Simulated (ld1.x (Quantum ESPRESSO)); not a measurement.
**Er: pseudopotential generation**

Erbium (Er, Z = 68), core [Kr] 4d10, reference valence 4f12 5s2 5p6 5d0 6s0 6p0 (an ion of charge +2), valence charge 22. Level asked for: PAW potential, PBE, scalar-relativistic, made with ld1.x (Quantum ESPRESSO) 7.5.

### Input file
```
 &input
   title='Er', zed=68., rel=1, dft='PBE', iswitch=3,
   config='[Xe] 4f12 5d0 6s0 6p0',
   nld=4, rlderiv=3.10, eminld=-7.0, emaxld=5.0, deld=0.02
 /
 &inputp
   pseudotype=3, lpaw=.true., tm=.true., lloc=-1, rcloc=1.05,
   nlcc=.true., new_core_ps=.true.,
   which_augfun='PSQ', rmatch_augfun=0.60,
   file_pseudopw='Er.UPF', file_wfcaegen='ae.wfc', file_wfcncgen='nc.wfc', file_beta='beta', file_chi='chi', file_wfcusgen='us.wfc'
 /
8
5S  1  0   2.00   0.00  1.60  1.70  0.0
6S  2  0   0.00   0.00  1.60  1.70  0.0
5P  2  1   6.00   0.00  2.60  2.85  0.0
6P  3  1   0.00   0.00  2.60  2.85  0.0
5D  3  2   0.00   0.00  2.20  2.50  0.0
5D  3  2   0.00  -0.45  2.20  2.50  0.0
4F  4  3  12.00   0.00  0.85  1.10  0.0
4F  4  3   0.00  -0.95  0.85  1.10  0.0
 &test
   configts(1)='4f12 5s2 5p6 5d0 6s0 6p0'
 /
```

Launched with:
```bash
ld1.x < Er.in > Er.out
```

### The program's output
```
     Program LD1 v.7.5
     --------------------------- All-electron run ----------------------------

     Er
     scalar relativistic calculation

     atomic number is 68.00
     dft =PBE   lsd =0 sic =0 latt =0  beta=0.20 tr2=1.0E-14
     Exchange-correlation= PBE
                           (   1   4   3   4   0   0   0)
     mesh =1267 r(mesh) = 100.03222 a.u. xmin = -7.00 dx = 0.01250
     1 Ry =  13.60569312 eV, c = 137.03599908

     n l     nl                  e(Ry)          e(Ha)          e(eV)
     1 0     1S 1( 2.00)     -4218.1967     -2109.0983    -57391.4892
     2 0     2S 1( 2.00)      -709.5068      -354.7534     -9653.3323
     2 1     2P 1( 6.00)      -627.5937      -313.7969     -8538.8475
     3 0     3S 1( 2.00)      -159.7814       -79.8907     -2173.9373
     3 1     3P 1( 6.00)      -134.8688       -67.4344     -1834.9834
     4 0     4S 1( 2.00)       -32.3577       -16.1788      -440.2489
     4 1     4P 1( 6.00)       -24.1675       -12.0837      -328.8150
     3 2     3D 1(10.00)      -103.7099       -51.8550     -1411.0457
     5 0     5S 1( 2.00)        -4.8746        -2.4373       -66.3225
     5 1     5P 1( 6.00)        -2.9967        -1.4983       -40.7721
     4 2     4D 1(10.00)       -13.2023        -6.6011      -179.6258
     4 3     4F 1(12.00)        -1.2816        -0.6408       -17.4368
     5 2     5D 1( 0.00)        -0.9906        -0.4953       -13.4784
     6 0     6S 1( 0.00)        -1.0939        -0.5469       -14.8830
     6 1     6P 1( 0.00)        -0.7567        -0.3783       -10.2948

     final scf error:  5.3E-15 reached in  25 iterations

     Etot =  -26171.398004 Ry,  -13085.699002 Ha, -356080.009848 eV

     Ekin =   28378.164432 Ry,   14189.082216 Ha,  386104.596662 eV
     Encl =  -64165.255531 Ry,  -32082.627766 Ha, -873012.775918 eV
     Eh   =   10170.368137 Ry,    5085.184069 Ha,  138374.907821 eV
     Exc  =    -554.675043 Ry,    -277.337521 Ha,   -7546.738412 eV

     normalization and overlap integrals

     s(1S/1S) =  1.000000  <r> =   0.0204  <r2> =    0.0006  r(max) =   0.0128
     s(2S/2S) =  1.000000  <r> =   0.0865  <r2> =    0.0088  r(max) =   0.0728
     s(2P/2P) =  1.000000  <r> =   0.0767  <r2> =    0.0072  r(max) =   0.0596
     s(3S/3S) =  1.000000  <r> =   0.2253  <r2> =    0.0580  r(max) =   0.2081
     s(3P/3P) =  1.000000  <r> =   0.2245  <r2> =    0.0584  r(max) =   0.2030
     s(4S/4S) =  1.000000  <r> =   0.5081  <r2> =    0.2915  r(max) =   0.4750
     s(4P/4P) =  1.000000  <r> =   0.5391  <r2> =    0.3307  r(max) =   0.4931
     s(3D/3D) =  1.000000  <r> =   0.2038  <r2> =    0.0487  r(max) =   0.1662
     s(5S/5S) =  1.000000  <r> =   1.2520  <r2> =    1.7658  r(max) =   1.1113
     s(5P/5P) =  1.000000  <r> =   1.4856  <r2> =    2.5116  r(max) =   1.2751
     s(4D/4D) =  1.000000  <r> =   0.5839  <r2> =    0.3960  r(max) =   0.5120
     s(4F/4F) =  1.000000  <r> =   0.8202  <r2> =    0.9188  r(max) =   0.5120
     s(5D/5D) =  1.000000  <r> =   2.4435  <r2> =    7.0347  r(max) =   1.8785
     s(6S/6S) =  1.000000  <r> =   3.3024  <r2> =   12.1890  r(max) =   2.9832
     s(6P/6P) =  1.000000  <r> =   4.0902  <r2> =   18.7470  r(max) =   3.6895

     ------------------------ End of All-electron run ------------------------

     --------------------- Generating PAW atomic setup --------------------

      Generating local potential from pseudized AE potential:
      Matching radius rcloc =   1.0500

      Local pseudo, rcloc= 1.057 Estimated cut-off energy=    21.87 Ry

      Computing core charge for nlcc:

       r > 0.67 : true rho core
      Core charge pseudized with two Bessel functions
      Integrated core pseudo-charge :  27.24
      Wfc-us  5S rcutus= 1.700  Estimated cut-off energy=    18.16 Ry
      Wfc-us  6S rcutus= 1.700  Estimated cut-off energy=    33.89 Ry
      Wfc-us  5P rcutus= 2.873  Estimated cut-off energy=    10.70 Ry
      Wfc-us  6P rcutus= 2.873  Estimated cut-off energy=     8.29 Ry
      Wfc-us  5D rcutus= 2.473  Estimated cut-off energy=    18.61 Ry
      Wfc-us  5D rcutus= 2.473  Estimated cut-off energy=    20.67 Ry
      Wfc-us  4F rcutus= 1.111  Estimated cut-off energy=   127.93 Ry
      Wfc-us  4F rcutus= 1.111  Estimated cut-off energy=   130.72 Ry

     Required augmentation: PSQ   radius:    0.600000

 %%%%%%%%%%%%%%%%%%%%%%%%%%%%%%%%%%%%%%%%%%%%%%%%%%%%%%%%%%%%%%%%%%%%%%%%%%%%%%
     Error in routine find_q (1):
     too many iterations
 %%%%%%%%%%%%%%%%%%%%%%%%%%%%%%%%%%%%%%%%%%%%%%%%%%%%%%%%%%%%%%%%%%%%%%%%%%%%%%

     stopping ...
```

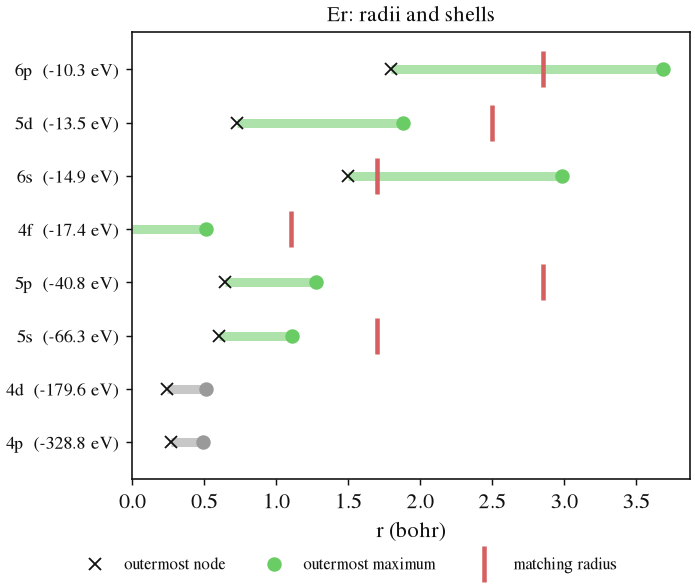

Figure 1. Outer shells of the all-electron reference atom: each bar runs from the outermost node (or the nucleus) to the outermost maximum of u(r); the tick is the radius chosen for the pseudo-wave. Shells without a tick have no pseudo-wave of their own. Levels, nodes and maxima are from ld1.x, scalar-relativistic.

- Radii against the shells: 5s: 1.70 bohr, outside the maximum; 5p: 2.85 bohr, outside the maximum; 4f: 1.10 bohr, outside the maximum; 6s: 1.70 bohr, between node and maximum; 5d: 2.50 bohr, outside the maximum; 6p: 2.85 bohr, between node and maximum.

### Outcome

```tsv
quantity	value
outcome	ended with an error
hardware	1 CPU thread, shared host
```

### Diagnosis

The generator stopped with the message “find_q: too many iterations”. In words: no Bessel wave vectors were found that match the logarithmic derivative at the chosen radius.

The run behind this lasted 0.19 s of wall time on one thread (processor not recorded).
